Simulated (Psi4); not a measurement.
Excited-state calculation, with input and output: TiF3

The run: excited-state calculation of TiF3, multiplicity 2. Method and program: TDDFT (PBE)/3-21G, UKS (Psi4 1.11).

The geometry was optimised with PBE/3-21G.

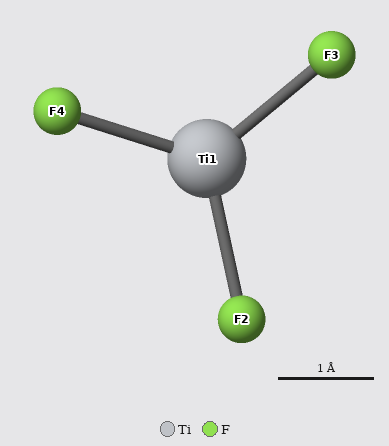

**Figure 1.** The structure (ball-and-stick view, seen at a tilt; atoms are numbered from 1 in the order of the input). Sticks mark near contacts.

**Input file (calc.py)**
```python
import psi4

psi4.set_memory('1600 MB')
psi4.set_num_threads(1)
psi4.core.set_output_file('f3ti.out', False)

with open('f3ti.xyz') as f:
    atoms = ''.join(f.readlines()[2:])
m = psi4.geometry('0 2\n' + atoms + '')

psi4.set_options({
    'basis': '3-21G',
    'reference': 'uks',
    'save_jk': True,
})

from psi4.driver.procrouting.response.scf_response import tdscf_excitations
result, w = psi4.energy("PBE", molecule=m, return_wfn=True)
states = tdscf_excitations(w, states=4, tda=False)
for k, s in enumerate(states, 1):
    print(f"root {k}: {s['EXCITATION ENERGY'] * 27.211386:.4f} eV  f = {s['OSCILLATOR STRENGTH (LEN)']:.4f}  {s['SYMMETRY']}")
print(f'PBE energy: {result:.10f} Eh')
for k, v in sorted(psi4.core.scalar_variables().items()):
    print(f'{k:45s} {v:18.10f}')
```

**File f3ti.xyz**
```
4
F3Ti
Ti    -0.000628    -0.001886    -0.200647
F      1.699756    -0.021743     0.179978
F     -0.825827     1.491718     0.154924
F     -0.872282    -1.465154     0.171137
```

Run on 1 thread of AMD EPYC (Zen 3), 176 GiB of memory available, shared host.

Launched with:
```bash
python calc.py
```

**Log**
```
=> Loading Basis Set <=

    Name: 3-21G
    Role: ORBITAL
    Keyword: BASIS

         ---------------------------------------------------------
                                   SCF
                              UKS Reference
                        1 Threads,   1525 MiB Core
         ---------------------------------------------------------

  ==> Geometry <==

    Molecular point group: c1
    Full point group: C1

    Geometry (in Angstrom), charge = 0, multiplicity = 2:

       Center              X                  Y                   Z               Mass
    ------------   -----------------  -----------------  -----------------  -----------------
         TI          -0.000639235249    -0.001897067736    -0.200583367678    47.947941980000
         F            1.699744764751    -0.021754067736     0.180041632322    18.998403162730
         F           -0.825838235249     1.491706932264     0.154987632322    18.998403162730
         F           -0.872293235249    -1.465165067736     0.171200632322    18.998403162730

  Running in c1 symmetry.

  Rotational constants: A =      0.19643  B =      0.19453  C =      0.10194 [cm^-1]
  Rotational constants: A =   5888.75428  B =   5831.80350  C =   3055.93490 [MHz]
  Nuclear repulsion =  223.925480003627769

  Charge       = 0
  Multiplicity = 2
  Electrons    = 49
  Nalpha       = 25
  Nbeta        = 24

  ==> Algorithm <==

  SCF Algorithm Type is DF.
  DIIS enabled.
  MOM disabled.
  Fractional occupation disabled.
  Guess Type is SAD.
  Energy threshold   = 1.00e-06
  Density threshold  = 1.00e-06
  Integral threshold = 1.00e-12

  ==> Primary Basis <==

  Basis Set: 3-21G
    Blend: 3-21G
    Number of shells: 26
    Number of basis functions: 56
    Number of Cartesian functions: 56
    Spherical Harmonics?: false
    Max angular momentum: 2

  ==> DFT Potential <==

   => LibXC <=

    Version 7.1.2

   => Composite Functional: PBE <=

    PBE GGA Exchange-Correlation Functional

    Deriv               =              1
    GGA                 =           TRUE
    Meta                =          FALSE

    Exchange Hybrid     =          FALSE
    MP2 Hybrid          =          FALSE

   => Exchange Functionals <=

    1.0000     XC_GGA_X_PBE

   => Correlation Functionals <=

    1.0000     XC_GGA_C_PBE

   => LibXC Density Thresholds  <==

    XC_GGA_C_PBE:  1.00E-12
    XC_GGA_X_PBE:  1.00E-15

   => Molecular Quadrature <=

    Radial Scheme          =       TREUTLER
    Pruning Scheme         =           NONE
    Nuclear Scheme         =       TREUTLER

    Blocking Scheme        =         OCTREE
    BS radius alpha        =              1
    Pruning alpha          =              1
    Radial Points          =             75
    Spherical Points       =            302
    Total Points           =          88396
    Total Blocks           =            725
    Max Points             =            256
    Max Functions          =             54
    Weights Tolerance      =       1.00E-15

   => Loading Basis Set <=

    Name: (3-21G AUX)
    Role: JKFIT
    Keyword: DF_BASIS_SCF

  ==> Integral Setup <==

  DFHelper Memory: AOs need 0.020 GiB; user supplied 1.014 GiB.
  SCF_SUBTYPE=INCORE selected. In-core MEM_DF algorithm will be used.
  Using in-core AOs.

  ==> MemDFJK: Density-Fitted J/K Matrices <==

    J tasked:                   Yes
    K tasked:                    No
    wK tasked:                   No
    Memory [MiB]:              1038
    Algorithm:                 Core
    Schwarz Cutoff:           1E-12
    Mask sparsity (%):       5.5485
    Fitting Condition:        1E-10

   => Auxiliary Basis Set <=

  Basis Set: (3-21G AUX)
    Blend: DEF2-UNIVERSAL-JKFIT
    Number of shells: 133
    Number of basis functions: 656
    Number of Cartesian functions: 656
    Spherical Harmonics?: false
    Max angular momentum: 6

  Cached 100.0% of DFT collocation blocks in 0.103 [GiB].

  Minimum eigenvalue in the overlap matrix is 3.4817986886E-03.
  Reciprocal condition number of the overlap matrix is 8.3872569322E-04.
    Using symmetric orthogonalization.

  ==> Pre-Iterations <==

  SCF Guess: Superposition of Atomic Densities via on-the-fly atomic UHF (no occupation information).

   -------------------------
    Irrep   Nso     Nmo
   -------------------------
     A         56      56
   -------------------------
    Total      56      56
   -------------------------

  ==> Iterations <==

                           Total Energy        Delta E     RMS |[F,P]|

   @DF-UKS iter SAD: -1141.84681248291417   -1.14185e+03   0.00000e+00
   @DF-UKS iter   1: -1142.78400489227215   -9.37192e-01   1.44391e-02 ADIIS/DIIS
   @DF-UKS iter   2: -1133.72774623628220    9.05626e+00   9.51823e-02 ADIIS/DIIS
   @DF-UKS iter   3: -1142.15276588753500   -8.42502e+00   2.95130e-02 ADIIS/DIIS
   @DF-UKS iter   4: -1142.98117529693695   -8.28409e-01   3.25337e-03 ADIIS/DIIS
   @DF-UKS iter   5: -1142.98869760708658   -7.52231e-03   1.00114e-03 ADIIS/DIIS
   @DF-UKS iter   6: -1142.99035106908036   -1.65346e-03   5.23522e-05 DIIS
   @DF-UKS iter   7: -1142.99035378705207   -2.71797e-06   3.43303e-05 DIIS
   @DF-UKS iter   8: -1142.99035499350612   -1.20645e-06   1.47602e-05 DIIS
   @DF-UKS iter   9: -1142.99035528068634   -2.87180e-07   2.20784e-06 DIIS
   @DF-UKS iter  10: -1142.99035528675222   -6.06587e-09   8.37989e-07 DIIS
  Energy and wave function converged.

  ==> Post-Iterations <==

   Electrons on quadrature grid:
      Nalpha   =   24.9999975821 ; deviation = -2.418e-06
      Nbeta    =   23.9999975844 ; deviation = -2.416e-06
      Ntotal   =   48.9999951665 ; deviation = -4.833e-06

   @Spin Contamination Metric:   2.423761782E-03
   @S^2 Expected:                7.500000000E-01
   @S^2 Observed:                7.524237618E-01
   @S   Expected:                5.000000000E-01
   @S   Observed:                5.000000000E-01

    Orbital Energies [Eh]
    ---------------------

    Alpha Occupied:

       1A   -176.568235     2A    -24.124786     3A    -24.124561
       4A    -24.124441     5A    -19.459296     6A    -16.202245
       7A    -16.202214     8A    -16.200414     9A     -2.288399
      10A     -1.445982    11A     -1.445977    12A     -1.425508
      13A     -1.029393    14A     -1.012073    15A     -1.011699
      16A     -0.377776    17A     -0.377555    18A     -0.368132
      19A     -0.345075    20A     -0.344957    21A     -0.336326
      22A     -0.323427    23A     -0.323317    24A     -0.315564
      25A     -0.148504

    Alpha Virtual:

      26A     -0.093487    27A     -0.093166    28A     -0.036483
      29A     -0.036037    30A     -0.035409    31A      0.003162
      32A      0.016972    33A      0.017194    34A      0.079408
      35A      0.144374    36A      0.182707    37A      0.183418
      38A      0.704188    39A      1.291599    40A      1.291715
      41A      1.367728    42A      1.455460    43A      1.458269
      44A      1.726891    45A      1.819053    46A      1.819957
      47A      1.824371    48A      1.824517    49A      1.862359
      50A      1.935804    51A      1.936895    52A      1.972475
      53A      3.278851    54A      3.280609    55A      3.332665
      56A     14.836063

    Beta Occupied:

       1A   -176.567806     2A    -24.125320     3A    -24.125095
       4A    -24.124975     5A    -19.452184     6A    -16.198553
       7A    -16.198526     8A    -16.191716     9A     -2.264351
      10A     -1.428478    11A     -1.428459    12A     -1.390156
      13A     -1.029811    14A     -1.011944    15A     -1.011566
      16A     -0.375634    17A     -0.375425    18A     -0.365051
      19A     -0.344324    20A     -0.344217    21A     -0.335956
      22A     -0.323747    23A     -0.323629    24A     -0.316387

    Beta Virtual:

      25A     -0.095374    26A     -0.079788    27A     -0.079465
      28A     -0.022767    29A     -0.022191    30A     -0.011176
      31A      0.010129    32A      0.023306    33A      0.023511
      34A      0.099704    35A      0.155484    36A      0.189125
      37A      0.189815    38A      0.724619    39A      1.305343
      40A      1.305467    41A      1.417683    42A      1.467714
      43A      1.470516    44A      1.726569    45A      1.821293
      46A      1.822031    47A      1.824450    48A      1.824504
      49A      1.866272    50A      1.938032    51A      1.939139
      52A      1.972444    53A      3.279253    54A      3.281012
      55A      3.332928    56A     14.858315

    Final Occupation by Irrep:
              A
    DOCC [    24 ]
    SOCC [     1 ]
    NA   [    25 ]
    NB   [    24 ]

  @DF-UKS Final Energy: -1142.99035528675222

   => Energetics <=

    Nuclear Repulsion Energy =            223.9254800036277686
    One-Electron Energy =               -2022.6708031400698928
    Two-Electron Energy =                 728.6335642439189542
    DFT Exchange-Correlation Energy =     -72.8785963942292483
    Empirical Dispersion Energy =           0.0000000000000000
    VV10 Nonlocal Energy =                  0.0000000000000000
    Total Energy =                      -1142.9903552867522194

  UHF NO Occupations:
  HONO-2 :   23  A 1.9997767
  HONO-1 :   24  A 1.9996608
  HONO-0 :   25  A 1.0000000
  LUNO+0 :   26  A 0.0003392
  LUNO+1 :   27  A 0.0002233
  LUNO+2 :   28  A 0.0002225
  LUNO+3 :   29  A 0.0001782

Computation Completed

Properties will be evaluated at   0.000000,   0.000000,   0.000000 [a0]

Properties computed using the SCF density matrix

 Multipole Moments:

 ------------------------------------------------------------------------------------
     Multipole            Electronic (a.u.)      Nuclear  (a.u.)        Total (a.u.)
 ------------------------------------------------------------------------------------

 L = 1.  Multiply by 2.5417464519 to convert [e a0] to [Debye]
 Dipole X            :         -0.0033024            0.0008626           -0.0024398
 Dipole Y            :         -0.0068091            0.0025600           -0.0042491
 Dipole Z            :         -0.6661379            0.2706749           -0.3954630
 Magnitude           :                                                    0.3954933

 ------------------------------------------------------------------------------------

	total time  =          6 seconds =       0.10 minutes

******************************************************************************************
**********                               WARNING                                **********
**********       The names of excited state variables changed between 1.5       **********
**********     and 1.6. For a quick solution, remove the symmetry specifier     **********
**********   from the variable name. For full details, see 'Notes on Psivars'   **********
**********                        in the documentation.                         **********
******************************************************************************************

         ---------------------------------------------------------
                         TDSCF excitation energies
         ---------------------------------------------------------

  ==> Options <==

     Residual threshold  : 1.0000e-04
     Initial guess       : denominators
     Reference           : UHF
     Solver type         : RPA (Hamiltonian)

  ==> Requested Excitations <==

      4 singlet states with A symmetry

  ==> Seeking the lowest 4 singlet states with A symmetry

                        Generalized Hamiltonian Solver

  ==> Options <==

    Max number of iterations        = 60
    Eigenvector tolerance           = 1.0000e-04
    Max number of expansion vectors = 800

  => Iterations <=
                              Max[D[value]]     Max[|R|]   # vectors
  HamiltonianSolver iter   1:   1.13188e-01  9.22373e-02     16
  HamiltonianSolver iter   2:   1.53691e-03  6.45944e-02     20
  HamiltonianSolver iter   3:   7.36204e-04  1.67348e-02     28
  HamiltonianSolver iter   4:   3.56299e-05  3.88689e-03     36
  HamiltonianSolver iter   5:   2.23409e-06  7.79126e-04     44
  HamiltonianSolver iter   6:   8.48928e-08  2.03007e-04     48
  HamiltonianSolver iter   7:   5.04557e-09  6.55459e-05     52      Converged

******************************************************************************************
**********                               WARNING                                **********
**********  Length-gauge rotatory strengths are **NOT** gauge-origin invariant  **********
******************************************************************************************

                                    Excitation Energy         Total Energy        Oscillator Strength             Rotatory Strength
     #   Sym: GS->ES (Trans)        au              eV              au          au (length)    au (velocity)    au (length)    au (velocity)
    ---- -------------------- --------------- --------------- --------------- --------------- --------------- --------------- ---------------
     1        A->A (1 A)       0.04504         1.22555        -1142.94532      0.0002          0.0027          0.0000          0.0000
     2        A->A (1 A)       0.04540         1.23535        -1142.94496      0.0002          0.0026         -0.0000         -0.0000
     3        A->A (1 A)       0.11026         3.00045        -1142.88009      0.0023          0.0005         -0.0000         -0.0000
     4        A->A (1 A)       0.11088         3.01710        -1142.87948      0.0024          0.0005         -0.0000         -0.0000

Contributing excitations and de-excitations
Only contributions with abs(coeff) > 1.00e-01 will be printed:

Excited State    1 (1 A):   0.04504 au   1011.66 nm f = 0.0002
Alpha orbitals:
  Sums of squares: Xssq =  1.010005e+00; Yssq =  1.050075e-02; Xssq - Yssq =  9.995047e-01
     25a (a) ->  26a (a)    1.004059 (100.814%)
     25a (a) <-  26a (a)    0.100146 ( 1.003%)
Beta orbitals:
  Sums of squares: Xssq =  1.081630e-03; Yssq =  5.863113e-04; Xssq - Yssq =  4.953192e-04

Excited State    2 (1 A):   0.04540 au   1003.64 nm f = 0.0002
Alpha orbitals:
  Sums of squares: Xssq =  1.009787e+00; Yssq =  1.028757e-02; Xssq - Yssq =  9.994998e-01
     25a (a) ->  27a (a)   -1.003928 (100.787%)
Beta orbitals:
  Sums of squares: Xssq =  1.086062e-03; Yssq =  5.858185e-04; Xssq - Yssq =  5.002433e-04

Excited State    3 (1 A):   0.11026 au   413.22 nm f = 0.0023
Alpha orbitals:
  Sums of squares: Xssq =  9.987754e-01; Yssq =  4.350792e-04; Xssq - Yssq =  9.983403e-01
     25a (a) ->  28a (a)    0.936072 (87.623%)
     25a (a) ->  29a (a)   -0.307837 ( 9.476%)
     25a (a) ->  30a (a)   -0.159165 ( 2.533%)
Beta orbitals:
  Sums of squares: Xssq =  2.243192e-03; Yssq =  5.834793e-04; Xssq - Yssq =  1.659713e-03

Excited State    4 (1 A):   0.11088 au   410.94 nm f = 0.0024
Alpha orbitals:
  Sums of squares: Xssq =  9.987574e-01; Yssq =  4.333519e-04; Xssq - Yssq =  9.983240e-01
     25a (a) ->  28a (a)   -0.153322 ( 2.351%)
     25a (a) ->  29a (a)   -0.779012 (60.686%)
     25a (a) ->  30a (a)    0.604949 (36.596%)
Beta orbitals:
  Sums of squares: Xssq =  2.258738e-03; Yssq =  5.827553e-04; Xssq - Yssq =  1.675982e-03

******************************************************************************************
**********                               WARNING                                **********
**********       The names of excited state variables changed between 1.5       **********
**********     and 1.6. For a quick solution, remove the symmetry specifier     **********
**********   from the variable name. For full details, see 'Notes on Psivars'   **********
**********                        in the documentation.                         **********
******************************************************************************************
```

**Standard output**
```
root 1: 1.2256 eV  f = 0.0002  A
root 2: 1.2353 eV  f = 0.0002  A
root 3: 3.0005 eV  f = 0.0023  A
root 4: 3.0171 eV  f = 0.0024  A
PBE energy: -1142.9903552868 Eh
CURRENT ENERGY                                  -1142.9903552868
CURRENT REFERENCE ENERGY                        -1142.9903552868
DD SOLVATION ENERGY                                 0.0000000000
DFT FUNCTIONAL TOTAL ENERGY                     -1142.9903552868
DFT TOTAL ENERGY                                -1142.9903552868
DFT VV10 ENERGY                                     0.0000000000
DFT XC ENERGY                                     -72.8785963942
GRID ELECTRONS ALPHA                               24.9999975821
GRID ELECTRONS BETA                                23.9999975844
GRID ELECTRONS TOTAL                               48.9999951665
NUCLEAR REPULSION ENERGY                          223.9254800036
ONE-ELECTRON ENERGY                             -2022.6708031401
PCM POLARIZATION ENERGY                             0.0000000000
PE ENERGY                                           0.0000000000
SCF ITERATION ENERGY                            -1142.9903552868
SCF ITERATIONS                                     10.0000000000
SCF TOTAL ENERGY                                -1142.9903552868
TWO-ELECTRON ENERGY                               728.6335642439
XC GRID RADIAL POINTS                              75.0000000000
XC GRID SPHERICAL POINTS                          302.0000000000
XC GRID TOTAL POINTS                            88396.0000000000
```

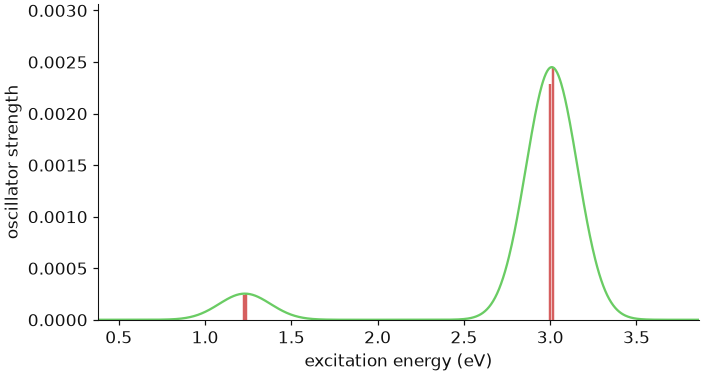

**Figure 2.** Computed excitations as sticks (degenerate states added up, dark ones marked on the axis), with a Gaussian envelope of 0.35 eV full width at half maximum, scaled to the tallest. Of the 4 states the lowest lies at 1.23 eV (f = 0.000); the strongest line is at 3.02 eV, or 411 nm (f = 0.002).

**Results in brief**

```csv
quantity,value
outcome,converged
total energy,−1142.990355 hartree
basis functions,56
⟨S²⟩,0.752
dipole moment,1.01 D
lowest excitation,1.23 eV
wall time,23 s
peak memory,0.33 GiB
```
